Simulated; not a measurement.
# BeB: structure types compared

Which of 2 starting structures gives the lowest energy for BeB? Each is relaxed alike.

Program: an electronic-structure code. Level of theory: DFT PBE, scalar-relativistic, plane waves, PAW. These are calculated values, not measurements.

### 1 The structure to begin with

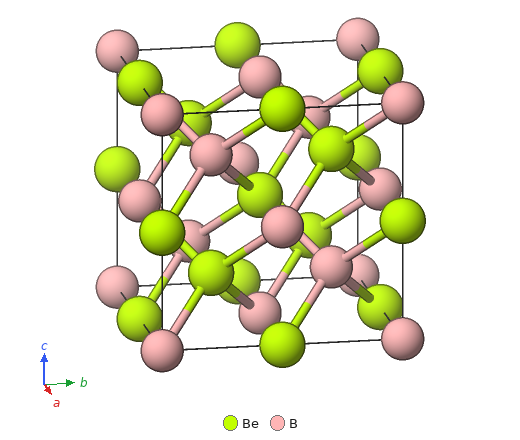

The starting structure, seen slightly off an axis (beryllium green, boron pink). Atoms on the faces are drawn again on the opposite ones. The cell drawn here is the conventional one.

As a file:

```
CELL_PARAMETERS angstrom
0.00000 2.47229 2.47229
2.47229 0.00000 2.47229
2.47229 2.47229 0.00000
ATOMIC_POSITIONS crystal
Be 0.50000 0.50000 0.50000
Be 0.75000 0.75000 0.75000
B 0.00000 0.00000 0.00000
B 0.25000 0.25000 0.25000
```

This is candidate A: NaTl (B32) type (Fd-3m, No. 227).

### 2 Probe: one point at the start (candidate A)

input.yaml

```yaml
crystal:
  lattice:
    - [0.0, 2.4722851447, 2.4722851447]
    - [2.4722851447, 0.0, 2.4722851447]
    - [2.4722851447, 2.4722851447, 0.0]
  atoms:
    - { symbol: Be, position: [0.5, 0.5, 0.5] }
    - { symbol: Be, position: [0.75, 0.75, 0.75] }
    - { symbol: B, position: [0.0, 0.0, 0.0] }
    - { symbol: B, position: [0.25, 0.25, 0.25] }
basis:
  ecutwfc: 420
kpoints:
  mp_grid: { grid: [6, 6, 6] }
hamiltonian:
  xc: pbe
scf:
  occupations: { method: gaussian, width: 0.1 }
  lower_state_search: "off"
output:
  forces: true
  stress: true
  eigenvalues: true
```

Command:

```sh
dft run input.yaml --threads 1 --pin off --max-ram 2560MiB --backend cpu --events-out ev --progress --plain --runs-dir out
```

Standard output (excerpt; [...] marks lines left out):

```text
[...]
SCF converged after 6 iterations
Free energy (F): -493.320403 eV
[...]
E sigma→0 (E₀):  -493.316717 eV
Entropy (-TS):   -0.007371 eV (-1.843 meV/atom)
Fermi energy:    10.327996 eV
[...]
--- Forces (eV/Å), atoms counted from 1 ---
  atom   1  Be    -0.00000000    -0.00000000    -0.00000000
  atom   2  Be    -0.00000000    -0.00000000     0.00000000
  atom   3  B      0.00000000     0.00000000     0.00000000
  atom   4  B      0.00000000     0.00000000     0.00000000
[...]
--- Stress (GPa, compression-positive) ---
       -9.870555      -0.000000       0.000000
       -0.000000      -9.870555       0.000000
        0.000000       0.000000      -9.870555
  P = ⅓ Tr σ = -9.8706 GPa (-98.706 kbar)
--- Band table (eV; the first three rows and the last of 16) ---
  k-point 0: bands = ["-4.6875", "8.7774", "8.7774", "8.7774", "9.2748", "9.2748", "9.2748", "12.9896", "13.0097"]
[...]
```

Run time: 0.35 s. Hardware: 1 thread of Intel Xeon 6975P-C (Granite Rapids), shared host; peak memory 0.3 GiB.

The probe gives pressure -9.9 GPa, largest force 0.00 eV/Å, gap on this mesh none (metal). Stress or forces are large, so a loose relaxation on a coarse mesh comes first.

### 3 Rough relaxation on the coarse mesh (candidate A)

Changes to input.yaml since step 2:

```diff
@@ -23 +23,6 @@
   eigenvalues: true
+relax:
+  adjacent_minimum: "off"
+  f_tol: 0.04
+  max_steps: 70
+  cell: { stress_tol: 0.4 }
```

Command:

```sh
dft run input.yaml --threads 1 --pin off --max-ram 2560MiB --backend cpu --events-out ev --progress --plain --runs-dir out
```

Standard output:

```text
Warning: RAYON_NUM_THREADS=1 ignored (pool sized by the plan → 1); use --threads N
Engine: dft, x86_64-unknown-linux-gnu
Pseudopotentials: kind: paw
Pseudopotential: Be, paw, valence charge 2, recommended cutoff 420 eV (normal), Be.paw
Pseudopotential: B, paw, valence charge 3, recommended cutoff 420 eV (normal), B.paw
Functional definition: PBE
  parameter kappa = 0.804
  parameter beta = 0.06672455060314922
  exchange = pbe_x(kappa = kappa, mu = beta*pi^2/3)
  correlation = pbe_c(beta = beta)
Crystal: 4 atoms, lattice volume = 30.222 Å³
Basis set: ecut = 420 eV, 609 PW (Γ), exchange–correlation on 48×48×48 points (8 copies of the dense FFT grid, shifted against one another)
Bands: 9, of which v1, the nominal top of the filled ones, is band 5 counted from 1 (4 counted from 0)
Symmetry: 48 space group operations
Space group: Fd-3m (ITA 227), of the structure as read, at distance tolerance 3.1e-5 Å
k-points: 16 of 216
Non-local potential: Be, projectors of the file, l = 0: 2, l = 1: 2, l = 2: 1
Non-local potential: B, projectors of the file, l = 0: 2, l = 1: 2, l = 2: 1
PAW form: soft (Blöchl's): semilocal exchange-correlation on the pseudo side does not see the compensation charge
PAW one-centre angular grid: Be, 110 points (default); XC on 64 Gauss nodes
PAW one-centre angular grid: B, 110 points (default); XC on 64 Gauss nodes
Initial density: superposition of atomic densities (neutral atoms: chi_scale 0, normalization atom), corrected by the library's trained network
Initial wavefunctions: pseudopotential atomic-orbital guess
Functional: x = pbe(κ = 0.804, μ = 0.2195149727645171), c = pbe(β = 0.06672455060314922)
SCF iter   1: F=—  HF=-493.322003 eV  |F-HF|=—  |Δ(HF+E_count)|=         —  Δρ=3.21e-3  dr2=4.82e-3  ethr=1.77e-3  ⟨swp⟩=5.1  Hψ=970  notcnv=0
preconditioner: auto → none  [insulator: Δε(μ)=0.178 eV  Ē_g=9.644 eV  σ=0.100 eV  W_gap=0.79  n_scr=8 (ndim 8)  ℏωp=21.4 eV  f_vac=0.000  D(μ)=1.46/eV (n_scr^D=14)  ε∞_Penn≈5.9]
SCF iter   2: F=—  HF=-493.320348 eV  |F-HF|=—  |Δ(HF+E_count)|=   1.65e-3  Δρ=7.91e-4  dr2=1.01e-4  ethr=4.82e-5  ⟨swp⟩=1.6  Hψ=299  notcnv=0
SCF iter   3: F=—  HF=-493.320339 eV  |F-HF|=—  |Δ(HF+E_count)|=   9.38e-6  Δρ=3.98e-4  dr2=1.78e-5  ethr=1.01e-6  ⟨swp⟩=2.1  Hψ=232  notcnv=0
SCF iter   4: F=—  HF=-493.320403 eV  |F-HF|=—  |Δ(HF+E_count)|=   6.35e-5  Δρ=5.95e-5  dr2=4.09e-7  ethr=1.78e-7  ⟨swp⟩=1.0  Hψ=144  notcnv=0
iter 5 did not close the SCF: its close was put off for the readings that it lacked (scf_convergence_deferred on its scf_iter line)
SCF iter   5: F=-493.320403 eV  HF=-493.320403 eV  |F-HF|=5.47e-10  |Δ(HF+E_count)|=   2.09e-8  Δρ=4.81e-6  dr2=2.77e-9  ethr=4.09e-9  ⟨swp⟩=1.9  Hψ=220  notcnv=0
SCF iter   6: F=-493.320403 eV  HF=-493.320403 eV  |F-HF|=1.14e-13  |Δ(HF+E_count)|=  7.58e-10  Δρ=1.71e-7  dr2=3.60e-12  ethr=2.77e-11  ⟨swp⟩=1.9  Hψ=433  notcnv=0
SCF 1 converged in 6 iterations: F = -493.320403 eV  dr2 = 3.60e-12
relax step   1: F+E_penalty+E_count = -493.32040261 eV  Δ(F+E_penalty+E_count) = +0.000e0 eV  max|allowed force component| = 6.881e-17 eV/Å  Δτ_max = 0.0000 Å  P = -9.871 GPa  Ω = 30.222 Å³  (6 SCF iters, dr2 threshold 1.00e-7 eV, accepted)
Crystal: 4 atoms, lattice volume = 29.055 Å³
Basis set: ecut = 420 eV, 537 PW (Γ), exchange–correlation on 48×48×48 points (8 copies of the dense FFT grid, shifted against one another)
Initial density: handed on by an earlier stage of this run
Initial wavefunctions: those handed on with the density
iter 1 solved again at ethr=6.44e-7 eV; its pass at ethr=3.10e-3 eV (dr2=6.44e-5 eV) is discarded
SCF iter   1: F=—  HF=-493.375670 eV  |F-HF|=—  |Δ(HF+E_count)|=         —  Δρ=8.81e-4  dr2=6.59e-5  ethr=6.44e-7  ⟨swp⟩=2.1  Hψ=1175  notcnv=0
preconditioner: auto → none  [insulator: Δε(μ)=0.135 eV  Ē_g=9.933 eV  σ=0.100 eV  W_gap=0.65  n_scr=8 (ndim 8)  ℏωp=21.8 eV  f_vac=0.000  D(μ)=2.72/eV (n_scr^D=26)  ε∞_Penn≈5.8]
SCF iter   2: F=—  HF=-493.375549 eV  |F-HF|=—  |Δ(HF+E_count)|=   1.21e-4  Δρ=4.37e-4  dr2=1.43e-5  ethr=6.44e-7  ⟨swp⟩=2.0  Hψ=216  notcnv=0
SCF iter   3: F=—  HF=-493.375497 eV  |F-HF|=—  |Δ(HF+E_count)|=   5.19e-5  Δρ=5.96e-5  dr2=1.62e-6  ethr=1.43e-7  ⟨swp⟩=2.0  Hψ=227  notcnv=0
SCF iter   4: F=-493.375497 eV  HF=-493.375497 eV  |F-HF|=5.08e-9  |Δ(HF+E_count)|=   5.36e-7  Δρ=1.14e-5  dr2=1.90e-8  ethr=4.00e-9  ⟨swp⟩=5.0  Hψ=776  notcnv=0
SCF 2 converged in 4 iterations: F = -493.375497 eV  dr2 = 1.90e-8
relax step   2: F+E_penalty+E_count = -493.37549675 eV  Δ(F+E_penalty+E_count) = -5.509e-2 eV  max|allowed force component| = 9.599e-17 eV/Å  Δτ_max = 0.0000 Å  P = -4.872 GPa  Ω = 29.055 Å³  energy of the carried Pulay correction = +1.041e-3 eV  (4 SCF iters, dr2 threshold 4.00e-7 eV, accepted)
Crystal: 4 atoms, lattice volume = 28.001 Å³
iter 1 solved again at ethr=5.86e-7 eV; its pass at ethr=3.10e-3 eV (dr2=5.86e-5 eV) is discarded
SCF iter   1: F=—  HF=-493.392841 eV  |F-HF|=—  |Δ(HF+E_count)|=         —  Δρ=8.95e-4  dr2=6.34e-5  ethr=5.86e-7  ⟨swp⟩=2.2  Hψ=1184  notcnv=0
preconditioner: auto → none  [metal: Δε(μ)=0.043 eV  Ē_g=10.211 eV  σ=0.100 eV  W_gap=0.24  n_scr=8 (ndim 8)  ℏωp=22.2 eV  f_vac=0.000  D(μ)=4.48/eV (n_scr^D=64)]
SCF iter   2: F=—  HF=-493.392727 eV  |F-HF|=—  |Δ(HF+E_count)|=   1.14e-4  Δρ=4.33e-4  dr2=1.29e-5  ethr=5.86e-7  ⟨swp⟩=2.1  Hψ=233  notcnv=0
SCF iter   3: F=—  HF=-493.392681 eV  |F-HF|=—  |Δ(HF+E_count)|=   4.61e-5  Δρ=1.10e-4  dr2=5.47e-6  ethr=1.29e-7  ⟨swp⟩=2.1  Hψ=230  notcnv=0
SCF iter   4: F=-493.392679 eV  HF=-493.392679 eV  |F-HF|=6.43e-9  |Δ(HF+E_count)|=   1.83e-6  Δρ=1.20e-5  dr2=2.16e-8  ethr=4.00e-9  ⟨swp⟩=2.2  Hψ=546  notcnv=0
SCF 3 converged in 4 iterations: F = -493.392679 eV  dr2 = 2.16e-8
relax step   3: F+E_penalty+E_count = -493.39267928 eV  Δ(F+E_penalty+E_count) = -1.718e-2 eV  max|allowed force component| = 1.006e-16 eV/Å  Δτ_max = 0.0000 Å  P = -0.018 GPa  Ω = 28.001 Å³  energy of the carried Pulay correction = +2.016e-3 eV  (4 SCF iters, dr2 threshold 4.00e-7 eV, accepted)
Initial wavefunctions: pseudopotential atomic-orbital guess (no wavefunctions were taken with the density)
iter 1 solved again at ethr=9.50e-9 eV; its pass at ethr=3.10e-3 eV (dr2=9.50e-7 eV) is discarded
SCF iter   1: F=—  HF=-493.391099 eV  |F-HF|=—  |Δ(HF+E_count)|=         —  Δρ=1.34e-4  dr2=5.43e-7  ethr=9.50e-9  ⟨swp⟩=3.1  Hψ=1410  notcnv=0
preconditioner: auto → none  [metal: Δε(μ)=0.043 eV  Ē_g=10.212 eV  σ=0.100 eV  W_gap=0.24  n_scr=8 (ndim 8)  ℏωp=22.2 eV  f_vac=0.000  D(μ)=4.47/eV (n_scr^D=64)]
SCF iter   2: F=—  HF=-493.391152 eV  |F-HF|=—  |Δ(HF+E_count)|=   5.29e-5  Δρ=6.84e-5  dr2=1.33e-7  ethr=5.43e-9  ⟨swp⟩=2.0  Hψ=232  notcnv=0
SCF iter   3: F=—  HF=-493.391153 eV  |F-HF|=—  |Δ(HF+E_count)|=   8.08e-7  Δρ=9.44e-6  dr2=1.79e-8  ethr=1.33e-9  ⟨swp⟩=2.1  Hψ=228  notcnv=0
SCF iter   4: F=-493.391153 eV  HF=-493.391153 eV  |F-HF|=2.73e-11  |Δ(HF+E_count)|=   4.48e-9  Δρ=1.26e-6  dr2=1.97e-10  ethr=2.56e-11  ⟨swp⟩=2.4  Hψ=527  notcnv=0
SCF 4 converged in 4 iterations: F = -493.391153 eV  dr2 = 1.97e-10
relax step   4: F+E_penalty+E_count = -493.39115300 eV  Δ(F+E_penalty+E_count) = +1.526e-3 eV  max|allowed force component| = 1.532e-16 eV/Å  Δτ_max = 0.0000 Å  P = -0.088 GPa  Ω = 28.001 Å³  stress off target by 8.77e-2 GPa  SCF on the basis re-selected at this cell (its energy is not comparable with the rows above)  (4 SCF iters)
basis re-selected at this cell: Δ(F+E_penalty+E_count) = +1.526e-3 eV, ΔP = -0.070 GPa vs the last step (what re-selecting the basis moved, of the pressure what is left beyond the Pulay correction that the steps carried, after the strain that the cell walked since its last selection, with what the two solves' SCF thresholds leave and, on support functions, any second-order correction that the steps lacked; it is no measure of the basis error at this ecutwfc). This SCF's stress stands 8.77e-2 GPa from its target on what of the cell is left free (relax.cell.stress_tol is 4.00e-1 GPa) and its largest allowed force component is 1.53e-16 eV/Å (relax.f_tol is 4.00e-2 eV/Å): within both
SCF converged after 4 iterations
Free energy (F): -493.391153 eV
Harris-Foulkes:  -493.391153 eV  (|F-HF|=2.73e-11)
Internal energy: -493.368782 eV  (E = F + TS)
E sigma→0 (E₀):  -493.379967 eV
Entropy (-TS):   -0.022371 eV (-5.593 meV/atom)
Fermi energy:    11.333838 eV
--- Per-component energies (eV) ---
  E_band       = 42.744584
  E_kinetic    = 134.893534
  E_local      = -10.043151  (includes V_loc(G=0)·N_el)
  E_nonlocal   = 32.959846
  E_hartree    = 5.022410
  E_xc         = -103.268791
  E_vxc        = -117.303853  (∫ρ·V_xc dr)
  E_paw        = -275.927620  (= ΣΔE_a)
  E_vpaw       = -7.806574  (= ΣTr[D̂ρ^β])
  E_aug_tail   = -0.000007  (compensation charges beyond the density's cutoff)
  E_ewald      = -277.005003
  E_smearing   = -0.022371  (= −TS)
  E_closure    = -0.000000  (closes the sum)
  Σ components = -493.391153   (vs F -493.391153, Δ=0.00e0)
--- Forces (eV/Å), atoms counted from 1 ---
  atom   1  Be     0.00000000     0.00000000     0.00000000
  atom   2  Be     0.00000000    -0.00000000    -0.00000000
  atom   3  B      0.00000000    -0.00000000    -0.00000000
  atom   4  B     -0.00000000     0.00000000     0.00000000
  max |Σ_I F_I| component: 1.39e-17 eV/Å
--- Stress (GPa, compression-positive) ---
       -0.087659      -0.000000      -0.000000
       -0.000000      -0.087659      -0.000000
       -0.000000      -0.000000      -0.087659
  P = ⅓ Tr σ = -0.0877 GPa (-0.877 kbar)
--- Band table (eV; the first three rows and the last of 16) ---
  k-point 0: bands = ["-4.4121", "9.5797", "9.5797", "9.5797", "10.0861", "10.0861", "10.0861", "14.0690", "14.0690"]
  k-point 1: bands = ["-4.0082", "5.8904", "8.3308", "8.3308", "11.3848", "11.3848", "11.9031", "13.6052", "13.6052"]
  k-point 2: bands = ["-2.8205", "2.3549", "7.6669", "7.6669", "10.2187", "10.2187", "11.8872", "15.4150", "16.2074"]
  k-point 15: bands = ["0.7779", "0.7779", "3.0256", "3.0256", "11.3203", "11.3203", "15.5671", "15.5671", "19.1183"]
--- Relaxed structure (3 steps of the walk, 3 accepted, 1 SCFs on fresh bases) ---
  F+E_penalty+E_count = -493.39115300 eV   max|allowed force component| = 1.532e-16 eV/Å   (the final SCF, on the basis selected at the relaxed cell)
  cell:  # Å, volume = 28.0008 Å³
    - [1.273843008223897e-35, 2.4101660343116875, 2.4101660343116875]
    - [2.4101660343116875, -2.8661467685037696e-34, 2.4101660343116875]
    - [2.4101660343116875, 2.4101660343116875, 5.732293537007537e-35]
  atoms:
    - { symbol: Be, position: [0.49999999999999994, 0.49999999999999994, 0.49999999999999994] }
    - { symbol: Be, position: [0.7499999999999999, 0.7499999999999999, 0.7499999999999999] }
    - { symbol: B, position: [-3.0308280604059675e-34, 2.2842787121935203e-34, 2.4790307160750286e-34] }
    - { symbol: B, position: [0.24999999999999997, 0.24999999999999997, 0.24999999999999997] }
```

Run time: 1.2 s. Hardware: 1 thread of Intel Xeon 6975P-C (Granite Rapids), shared host; peak memory 0.32 GiB.

The steps of the relaxation:

| step | E - E(step 1) (eV/cell) | largest force component (eV/Å) | pressure (GPa) | volume (Å³) |
| --- | --- | --- | --- | --- |
| 1 | 0.0000 | 0.0000 | -9.87 | 30.22 |
| 2 | -0.0551 | 0.0000 | -4.87 | 29.05 |
| 3 | -0.0723 | 0.0000 | -0.02 | 28.00 |
| 4 | -0.0707 | 0.0000 | -0.09 | 28.00 |

Step 1 is the start. Step 4 repeats the geometry before it on a plane-wave basis chosen anew for that cell, so its energy need not be comparable with the rows above.

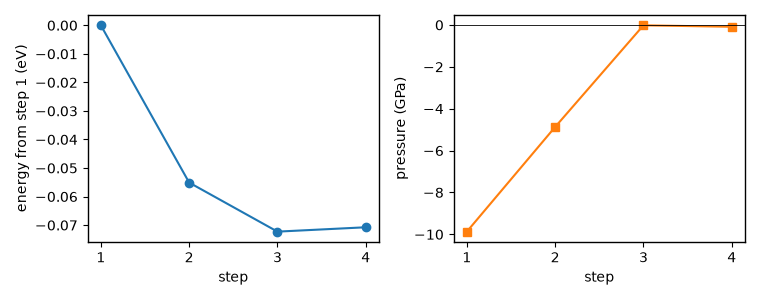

Energy and pressure along the relaxation.

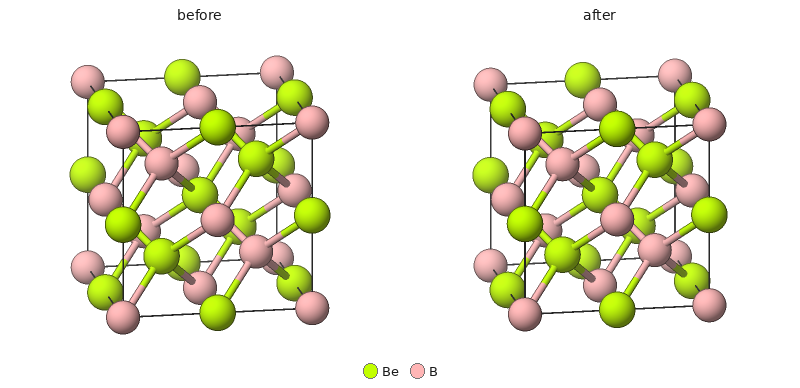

Before and after, at one scale.

Lengths and angles in the start's conventional setting:

|  | before | after | change |
| --- | --- | --- | --- |
| a (Å) | 4.945 | 4.820 | -2.5 % |
| b (Å) | 4.945 | 4.820 | -2.5 % |
| c (Å) | 4.945 | 4.820 | -2.5 % |
| volume (Å³/atom) | 7.56 | 7.00 | -7.4 % |
| shortest distance (Å) | 2.141 | 2.087 | -2.5 % |
| space group (0.01 Å) | Fd-3m | Fd-3m | same |

The run keeps the 48 symmetry operations of the start, so it could not have lowered the symmetry.

(Continued in part 2 of 4.)
